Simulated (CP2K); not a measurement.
# A workflow on C2H2ClN (SMILES N=C=CCl), part 3 of 3

CP2K 2026.2. Earlier steps stand in the parts before.

**6. A geometry optimisation at GFN0-xTB (held atoms (4, 3), held value 3.4844 angstrom, restraint k 0.5 a.u.) (run 5)**

Contents of molecule.inp:

```
&global
  project_name molecule
  run_type GEO_OPT
  print_level LOW
&end

&force_eval
  method QUICKSTEP
  &dft
    charge 0
    multiplicity 1
    &qs
      method XTB
      eps_default 1.0E-10
      &xtb
        gfn_type 0
        check_atomic_charges F
      &end
    &end
    # isolated system
    &poisson
      periodic NONE
      poisson_solver ANALYTIC
    &end
    &scf
      scf_guess ATOMIC
      eps_scf 1.0E-07
      max_scf 150
      added_mos 4
      &diagonalization
        algorithm STANDARD
      &end
      &mixing
        method DIRECT_P_MIXING
        alpha 0.4
      &end
      &smear ON
        method FERMI_DIRAC
        electronic_temperature [K] 300
      &end
    &end
    # extra output
    &print
      &moments
        periodic F
        reference COM
        max_moment 1
      &end
      &mulliken OFF
      &end
      &hirshfeld OFF
      &end
    &end
  &end
  &subsys
    # vacuum box
    &cell
      abc [angstrom] 18.2 19.9 20
      periodic NONE
    &end
    &coord
      UNIT bohr
      N      2.5638425     3.5473561    -3.4838254
      C      1.6064883     3.2157092    -1.4329623
      C      0.9397551     2.7188057     0.8767743
      Cl    -1.5605736    -3.1489073     2.5122397
      H      1.6008569     4.2855587    -4.9623282
      H      1.1005519     4.0509492     2.4013865
    &end
    &topology
      &center_coordinates
      &end
    &end
    &colvar
      &distance
        atoms 4 3
      &end
    &end
  &end
&end

&motion
  &geo_opt
    optimizer LBFGS
    max_iter 100
    max_force 0.001
    rms_force 6.7E-04
  &end
  &constraint
    &collective
      colvar 1
      intermolecular T
      target [angstrom] 3.4844
      &restraint
        k 0.5
      &end
    &end
  &end
  &print
    &trajectory
      &each
        geo_opt 1
      &end
    &end
    &forces ON
      &each
        geo_opt 1
      &end
    &end
    &restart OFF
    &end
    &restart_history OFF
    &end
  &end
&end
```

The run is started by

```bash
OMP_NUM_THREADS=1 cp2k.psmp -i molecule.inp -o molecule.out
```

The log of the run, shortened:

```text
CP2K| version string:                                       CP2K version 2026.2
[...]
 GLOBAL| Method name                                                        CP2K
[...]
 GLOBAL| Run type                                                        GEO_OPT
[...]
                             - Atoms:                                          6
[...]
                             - Spherical basis functions:                     25
[...]
 Number of electrons:                                                         22
[...]
 ENERGY| Total FORCE_EVAL ( QS ) energy [hartree]            -12.399250242373400
[...]
 OPT| Step number                                                              1
[...]
 OPT| Total energy [hartree]                                      -12.4041379441
[...]
 OPT| Step number                                                             73
[...]
 OPT| Total energy [hartree]                                      -12.4319052430
[...]
 OPT| Step number                                                             74
[...]
 OPT| Total energy [hartree]                                      -12.4319071451
[...]
 ENERGY| Total FORCE_EVAL ( QS ) energy [hartree]            -12.431907145077314
[...]
```

Wall time 2.3 s (1 thread of AMD EPYC 7R43 (Zen 3), shared host); peak memory 0.18 GiB.

Step by step:

```
step  energy from the first frame kept (eV)
   1                                 0.0000
   4                                -0.4748
   7                                -0.5457
  10                                -0.6060
  13                                -0.6387
  16                                -0.6763
  19                                -0.6920
  22                                -0.6941
  25                                -0.6946
  28                                -0.6951
  31                                -0.6981
  34                                -0.7025
  37                                -0.7060
  40                                -0.7091
  43                                -0.7156
  46                                -0.7219
  49                                -0.7303
  52                                -0.7344
  55                                -0.7382
  58                                -0.7439
  61                                -0.7495
  64                                -0.7532
  67                                -0.7545
  70                                -0.7552
  73                                -0.7556
  75                                -0.7556
```

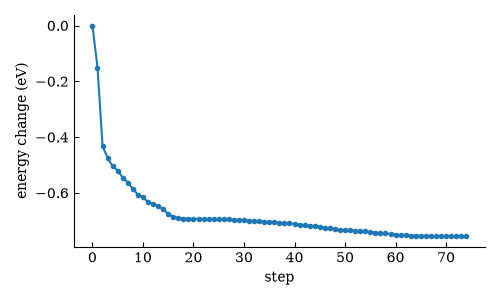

Energy along the run.

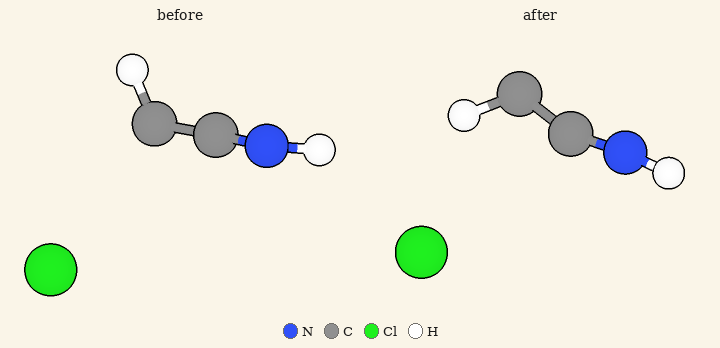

Before and after, at one scale.

After the run. Bond lengths: N1–C2 1.154 Å, C2–C3 1.346 Å, N1–H5 0.977 Å, C3–H6 1.087 Å. Angles: N1–C2–C3 162.4°, C2–N1–H5 173.8°, C2–C3–H6 119.4°.

**7. A geometry optimisation at GFN0-xTB (held atoms (4, 3), held value 4.3554 angstrom, restraint k 0.5 a.u.) (run 6)**

Contents of mol.inp:

```
&GLOBAL
 PROJECT_NAME mol
 RUN_TYPE GEO_OPT
 PRINT_LEVEL LOW
&END GLOBAL

&FORCE_EVAL
 METHOD QS
 &DFT
  &QS
   METHOD XTB
   EPS_DEFAULT 1.0E-10
   &XTB
    GFN_TYPE 0
    CHECK_ATOMIC_CHARGES F
   &END XTB
  &END QS
  &POISSON
   PERIODIC NONE
   POISSON_SOLVER ANALYTIC
  &END POISSON
  ! SCF settings
  &SCF
   SCF_GUESS ATOMIC
   EPS_SCF 1.0E-07
   MAX_SCF 150
   ADDED_MOS 4
   &DIAGONALIZATION
    ALGORITHM STANDARD
   &END DIAGONALIZATION
   &MIXING
    METHOD DIRECT_P_MIXING
    ALPHA 0.4
   &END MIXING
   &SMEAR ON
    METHOD FERMI_DIRAC
    ELECTRONIC_TEMPERATURE [K] 300
   &END SMEAR
  &END SCF
  &PRINT
   &MOMENTS
    PERIODIC F
    REFERENCE COM
    MAX_MOMENT 1
   &END MOMENTS
   &MULLIKEN OFF
   &END MULLIKEN
   &HIRSHFELD OFF
   &END HIRSHFELD
  &END PRINT
 &END DFT
 ! atoms, cell and kinds
 &SUBSYS
  &CELL
   ABC 18.5 20.7 20.2
   PERIODIC NONE
  &END CELL
  &COORD
   UNIT bohr
   N      3.1888524     5.0141162    -3.8926450
   C      2.2314982     4.6824692    -1.8417819
   C      1.5647650     4.1855657     0.4679548
   Cl    -1.5605736    -3.1489073     2.5122397
   H      2.2258668     5.7523188    -5.3711478
   H      1.7255618     5.5177093     1.9925669
  &END COORD
  &TOPOLOGY
   &CENTER_COORDINATES
   &END CENTER_COORDINATES
  &END TOPOLOGY
  &COLVAR
   &DISTANCE
    ATOMS 4 3
   &END DISTANCE
  &END COLVAR
 &END SUBSYS
&END FORCE_EVAL

! ionic moves
&MOTION
 &GEO_OPT
  OPTIMIZER LBFGS
  MAX_ITER 100
  MAX_FORCE 0.001
  RMS_FORCE 6.7E-04
 &END GEO_OPT
 &CONSTRAINT
  &COLLECTIVE
   COLVAR 1
   INTERMOLECULAR T
   TARGET [angstrom] 4.3554
   &RESTRAINT
    K 0.5
   &END RESTRAINT
  &END COLLECTIVE
 &END CONSTRAINT
 ! extra output
 &PRINT
  &TRAJECTORY
   &EACH
    GEO_OPT 1
   &END EACH
  &END TRAJECTORY
  &FORCES ON
   &EACH
    GEO_OPT 1
   &END EACH
  &END FORCES
  &RESTART OFF
  &END RESTART
  &RESTART_HISTORY OFF
  &END RESTART_HISTORY
 &END PRINT
&END MOTION
```

The run is started by

```bash
OMP_NUM_THREADS=1 cp2k.psmp -i mol.inp > mol.out 2>&1
```

The log of the run, shortened:

```text
CP2K| version string:                                       CP2K version 2026.2
[...]
 GLOBAL| Method name                                                        CP2K
[...]
 GLOBAL| Run type                                                        GEO_OPT
[...]
                             - Atoms:                                          6
[...]
                             - Spherical basis functions:                     25
[...]
 Number of electrons:                                                         22
[...]
 ENERGY| Total FORCE_EVAL ( QS ) energy [hartree]            -12.399048358507716
[...]
 OPT| Step number                                                              1
[...]
 OPT| Total energy [hartree]                                      -12.4045015355
[...]
 OPT| Step number                                                             21
[...]
 OPT| Total energy [hartree]                                      -12.4295114046
[...]
 OPT| Step number                                                             22
[...]
 OPT| Total energy [hartree]                                      -12.4295166350
[...]
 ENERGY| Total FORCE_EVAL ( QS ) energy [hartree]            -12.429516634973535
[...]
```

It took 1.6 s on 1 thread of AMD EPYC 7R43 (Zen 3), shared host; peak memory 0.18 GiB.

Step by step:

```
step  energy from the first frame kept (eV)
   1                                 0.0000
   2                                -0.1719
   3                                -0.3736
   4                                -0.4712
   5                                -0.4917
   6                                -0.5069
   7                                -0.5351
   8                                -0.5553
   9                                -0.5764
  10                                -0.5979
  11                                -0.6101
  12                                -0.6235
  13                                -0.6487
  14                                -0.6666
  15                                -0.6741
  16                                -0.6764
  17                                -0.6785
  18                                -0.6789
  19                                -0.6795
  20                                -0.6801
  21                                -0.6806
  22                                -0.6807
  23                                -0.6807
```

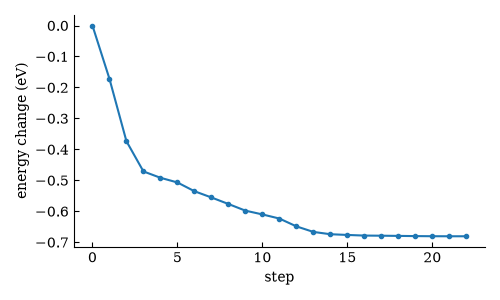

Energy along the run.

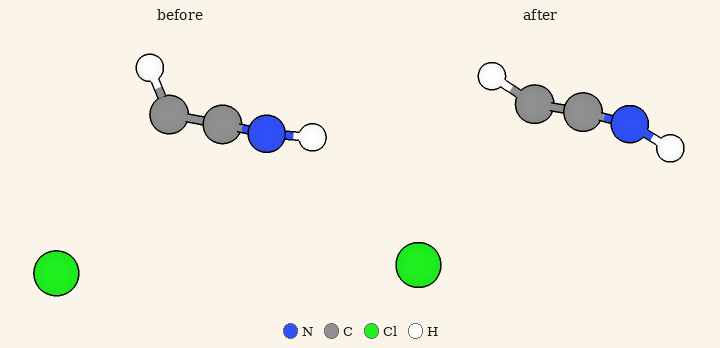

Before and after, at one scale.

After the run. Bond lengths: N1–C2 1.180 Å, C2–C3 1.306 Å, N1–H5 0.988 Å, C3–H6 1.074 Å. Angles: N1–C2–C3 171.6°, C2–N1–H5 146.3°, C2–C3–H6 131.6°.

**8. Outcome**

The summary covers parts 1 to 3.

```
                                                  quantity         value
                  run 1, GFN0-xTB: total energy at the end  -12.48789 Eh
run 1, GFN0-xTB: dipole moment (from atomic charges alone)        1.62 D
                        run 1, GFN0-xTB: dispersion energy  -3.40 kJ/mol
                  run 2, GFN0-xTB: total energy at the end  -12.45824 Eh
run 2, GFN0-xTB: dipole moment (from atomic charges alone)        3.79 D
                        run 2, GFN0-xTB: dispersion energy  -3.35 kJ/mol
                  run 3, GFN0-xTB: total energy at the end  -12.43768 Eh
run 3, GFN0-xTB: dipole moment (from atomic charges alone)       12.16 D
                        run 3, GFN0-xTB: dispersion energy  -3.37 kJ/mol
                  run 4, GFN0-xTB: total energy at the end  -12.43124 Eh
run 4, GFN0-xTB: dipole moment (from atomic charges alone)       16.00 D
                        run 4, GFN0-xTB: dispersion energy  -3.06 kJ/mol
                  run 5, GFN0-xTB: total energy at the end  -12.43191 Eh
run 5, GFN0-xTB: dipole moment (from atomic charges alone)       19.25 D
                  run 6, GFN0-xTB: total energy at the end  -12.42952 Eh
run 6, GFN0-xTB: dipole moment (from atomic charges alone)       24.63 D
                        run 6, GFN0-xTB: dispersion energy  -2.41 kJ/mol
```

**Reading.** One bond (run 6, GFN0-xTB) is far stretched, which a spin-restricted single reference describes badly. One bond (run 5, GFN0-xTB) is far stretched, which a spin-restricted single reference describes badly. One bond (run 4, GFN0-xTB) is far stretched, which a spin-restricted single reference describes badly. One bond (run 3, GFN0-xTB) is far stretched, which a spin-restricted single reference describes badly. The dipole (run 1, GFN0-xTB) comes from point charges on the atoms alone, without atomic dipoles, so it is partial. The dipole (run 2, GFN0-xTB) comes from point charges on the atoms alone, without atomic dipoles, so it is partial.
